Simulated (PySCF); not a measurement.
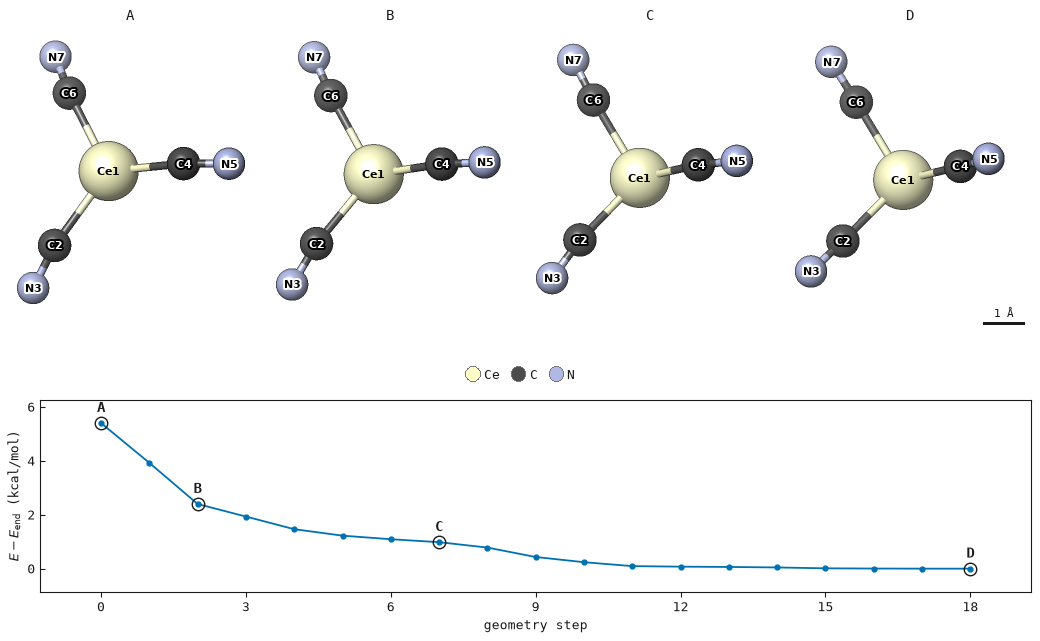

Frames of a relaxation of CeC3N3 (charge +1), marked on the history of the run. Style: ball-and-stick. Shown at a tilt.

The start is a saddle point found before, displaced along its imaginary mode.

The calculation used PySCF 2.14.0, RKS PBE, Ce lcecp-2-SVP with ECP46, C def2-SVP, N def2-SVP; non-relativistic Hamiltonian with scalar-relativistic core potentials; density fitting. (symmetry kept (C3v))

> What happens along the run?

Ce1 moves most after the best rigid fit: 0.80 Å. By element the largest moves are Ce 0.80 Å, N 0.59 Å, C 0.30 Å. Near-neighbour distances that change, for instance: Ce1–C2 2.310 → 2.274 Å, C2–N3 1.200 → 1.186 Å. Bond angles that change, for instance: Ce1–C4–N5 162.8° → 177.2°, C2–Ce1–C4 117.9° → 105.0°. After 18 geometry steps the energy has fallen by 5.40 kcal/mol. The largest force component goes from 1.4 to 0.0013 eV/Å. From step 0 to 2: Ce1 moves most (0.28 Å), energy −3.00 kcal/mol. From step 2 to 7: Ce1 moves most (0.33 Å), energy −1.42 kcal/mol. From step 7 to 18: N atoms move most (0.24 Å), energy −0.98 kcal/mol.

```
step  E − E(0), kcal/mol  largest force component, eV/Å
   0                0.00                         1.3855
   1               -1.48                         1.3162
   2               -3.00                         0.3748
   3               -3.47                         1.0494
   4               -3.94                         0.4868
   5               -4.18                         0.2455
   6               -4.31                         0.2921
   7               -4.42                         0.1399
   8               -4.62                         0.3573
   9               -4.97                         0.5070
  10               -5.16                         0.3673
  11               -5.31                         0.0980
  12               -5.33                         0.1726
  13               -5.34                         0.0894
  14               -5.36                         0.0648
  15               -5.39                         0.1165
  16               -5.40                         0.0296
  17               -5.40                         0.0373
  18               -5.40                         0.0013
```

Run time: the PySCF run behind this (7 atoms in its input) took 93 s (wall time) on 2 threads of Arm Neoverse V2. The host was shared, so the time is rough.
